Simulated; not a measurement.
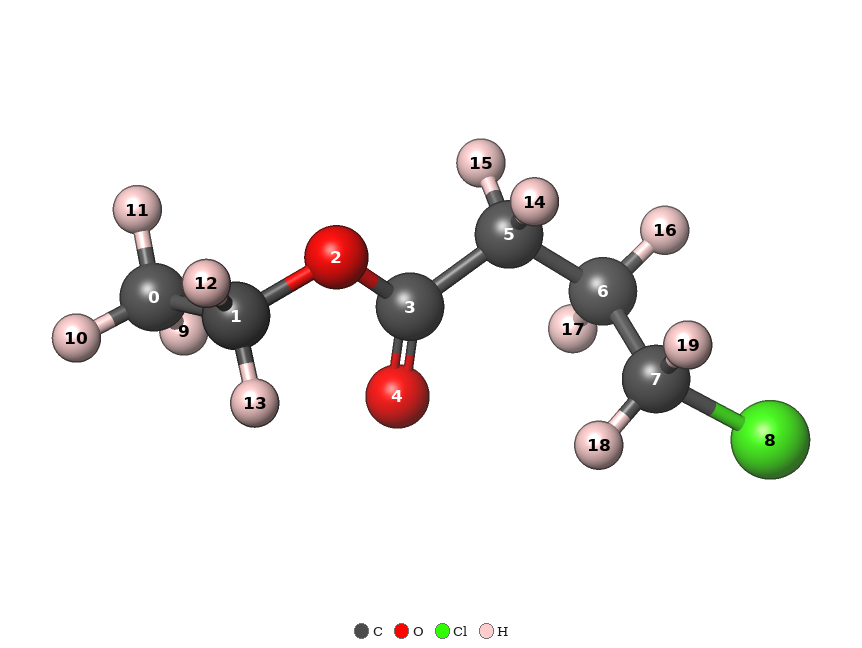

The structure as it stands in the input. Atoms are numbered from 0, in the order of the input.

Input:

```yaml
crystal:
  periodic: [false, false, false]
  atoms:
    - {symbol: C, position_ang: [-1.984006, -1.644325, -2.036989]}
    - {symbol: C, position_ang: [-1.375150, -1.995906, -0.702175]}
    - {symbol: O, position_ang: [-1.229494, -0.835439, 0.129253]}
    - {symbol: C, position_ang: [-0.129893, -0.099051, -0.060030]}
    - {symbol: O, position_ang: [0.733232, -0.369154, -0.852974]}
    - {symbol: C, position_ang: [-0.134367, 1.109314, 0.838464]}
    - {symbol: C, position_ang: [1.170800, 1.885970, 0.822479]}
    - {symbol: C, position_ang: [2.294701, 1.119222, 1.481869]}
    - {symbol: Cl, position_ang: [3.793751, 2.085018, 1.525468]}
    - {symbol: H, position_ang: [-1.320453, -0.991149, -2.605028]}
    - {symbol: H, position_ang: [-2.146264, -2.554315, -2.619329]}
    - {symbol: H, position_ang: [-2.946946, -1.146677, -1.906041]}
    - {symbol: H, position_ang: [-2.023651, -2.660765, -0.130865]}
    - {symbol: H, position_ang: [-0.397996, -2.465358, -0.826053]}
    - {symbol: H, position_ang: [-0.406105, 0.786609, 1.848192]}
    - {symbol: H, position_ang: [-0.959612, 1.746377, 0.504047]}
    - {symbol: H, position_ang: [1.030046, 2.835487, 1.344444]}
    - {symbol: H, position_ang: [1.450783, 2.116653, -0.207429]}
    - {symbol: H, position_ang: [2.524721, 0.206383, 0.935695]}
    - {symbol: H, position_ang: [2.055930, 0.871095, 2.517012]}
basis:
  gaussian: {orbitals: def2-SVP}
hamiltonian: {xc: {name: BLYP}, dispersion: d3bjatm}
md: {timestep: 1 fs, n_steps: 20, ensemble: nvt_langevin, temperature: 1500, initial_velocities: maxwell_boltzmann, friction: 0.01, seed: 808}
```

Command:

```sh
dft run in.yaml --threads 4 --pin off --events-out ev --progress --plain --max-ram 66560MiB --backend cuda --devices 0, --max-vram 37GiB
```

What the program printed (its end):

```
mean field -23000.01130941 eV, -845.2348256532 hartree, gradient 2.4e-5 eV, S^2 0.000000; 0 other end points of the search recorded, 0 dependent functions left out
the calculation of the forces begins
reference -23000.01173981 eV, -845.2348414701 hartree; 40, 40 occupied and 145, 145 virtual orbitals, 2067 factors
2067 factors; their error is unknown
mean field -23000.01130941 eV, -845.2348256532 hartree, gradient 3.8e-5 eV, S^2 0.000000; 1 other end points of the search recorded, 0 dependent functions left out
the calculation of the forces begins
reference -23000.01173981 eV, -845.2348414701 hartree; 40, 40 occupied and 145, 145 virtual orbitals, 2067 factors
md step    20: t =    20.00 fs  T =   908.3 K  F+E_penalty+E_count = -23000.95455441 eV  E_kin = 2.348113 eV  (34 SCF iters, 3 dispersion substeps)
Total energy: -23000.95498480 eV, -845.2695050843 hartree
Atom 0 at    -2.069269    -1.812640    -2.295833 Å, force     2.192032     1.056380     1.538732 eV/Å
Atom 1 at    -1.505849    -2.004019    -0.768417 Å, force    -1.060510    -1.977013     0.249017 eV/Å
Atom 2 at    -1.407933    -0.792669     0.034165 Å, force     2.655026     1.352306    -0.971037 eV/Å
Atom 3 at    -0.128701    -0.026655    -0.093864 Å, force    -1.087170    -1.557291     0.679735 eV/Å
Atom 4 at     0.756508    -0.403248    -0.860472 Å, force    -1.241145     1.089415     1.109284 eV/Å
Atom 5 at    -0.067781     1.052224     1.109548 Å, force     2.549455    -1.674817    -1.852459 eV/Å
Atom 6 at     1.274113     1.947706     0.911500 Å, force    -1.338618    -7.655015     1.681286 eV/Å
Atom 7 at     2.442694     0.928893     1.374655 Å, force     1.315689     3.982965    -3.729845 eV/Å
Atom 8 at     3.875962     2.202468     1.696291 Å, force    -0.251397    -0.730029     0.393375 eV/Å
Atom 9 at    -1.221760    -1.093140    -2.822553 Å, force    -2.160178    -1.950970     0.647635 eV/Å
Atom 10 at    -2.288662    -2.826753    -2.691954 Å, force     0.947913     0.009134    -0.408165 eV/Å
Atom 11 at    -3.077228    -1.396394    -2.315078 Å, force    -0.288431     0.964164     0.169462 eV/Å
Atom 12 at    -2.294220    -2.575507    -0.007409 Å, force     1.715675     0.601445    -2.204918 eV/Å
Atom 13 at    -0.479845    -2.645116    -0.917601 Å, force    -1.916233     1.560719     0.833120 eV/Å
Atom 14 at     0.066352     0.382107     2.008222 Å, force    -0.150451     0.443572    -0.357131 eV/Å
Atom 15 at    -1.012312     1.524881     1.232058 Å, force    -1.242336     0.938749    -0.072463 eV/Å
Atom 16 at     1.285483     2.691362     1.563833 Å, force    -0.100395     3.964829     3.284973 eV/Å
Atom 17 at     1.398824     2.251614    -0.045180 Å, force     0.498561     1.125717    -3.638090 eV/Å
Atom 18 at     2.938555     0.447656     0.466185 Å, force    -1.061837    -0.417422     1.380843 eV/Å
Atom 19 at     2.193313     0.436953     2.275307 Å, force     0.024350    -1.126839     1.266645 eV/Å
Dipole moment:    -0.533263    -0.193507     0.068000 e Å
```

Self-consistency was reached.

Time and hardware: the run behind this (20 atoms in its input) took 45 s (wall time) on one NVIDIA H100 GPU, with 4 threads of AMD EPYC 7R13. The host and GPU were shared, so the time is rough. The program was a development build.
